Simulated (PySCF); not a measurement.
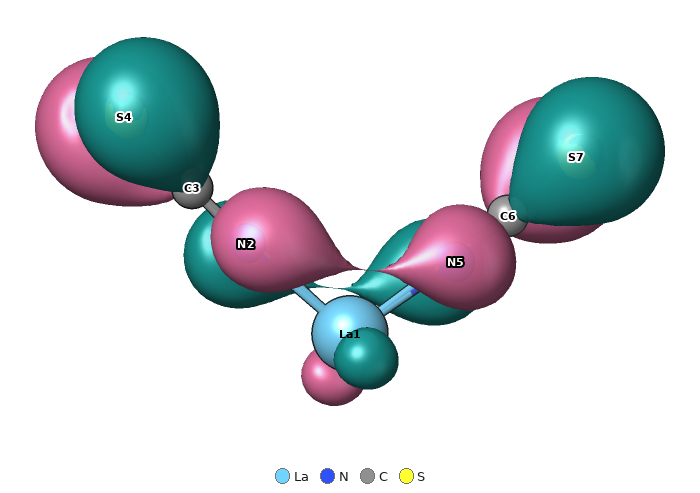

Figure 1: C$_{2}$LaN$_{2}$S$_{2}$ (charge +1). The HOMO−1 at ±0.08 Å⁻³ᐟ² (teal and pink are the two phases), seen at a tilt.

Core potentials replace the inner electrons of La.

These are results of PySCF, RKS PBE0, La lcecp-1-SVP with ECP46, N def2-SVP, C def2-SVP, S def2-SVP; non-relativistic Hamiltonian with scalar-relativistic core potentials where named; density fitting, not measurements.

```xyz
7

La    0.0000    0.0000   -1.3369
N     1.7776    0.0000   -0.0446
C     2.6832    0.0000    0.7729
S     3.8475    0.0000    1.8064
N    -1.7776    0.0000   -0.0446
C    -2.6832    0.0000    0.7729
S    -3.8475    0.0000    1.8064
```

**Where does this orbital lie, and at what energy?**

By Hirshfeld shares it lies mainly on S4 (about 30 %), S7 (about 30 %), N5 (about 10 %), N2 (about 10 %) and La1 (about 5 %); it changes sign across the molecular plane (π type); π-antibonding (a node) across La1–N2 and La1–N5. Its energy is −10.96 eV.

Cost: the PySCF run behind this (7 atoms in its input) took 26 s of wall time on 2 threads of Arm Neoverse V1. The host was shared with other jobs.
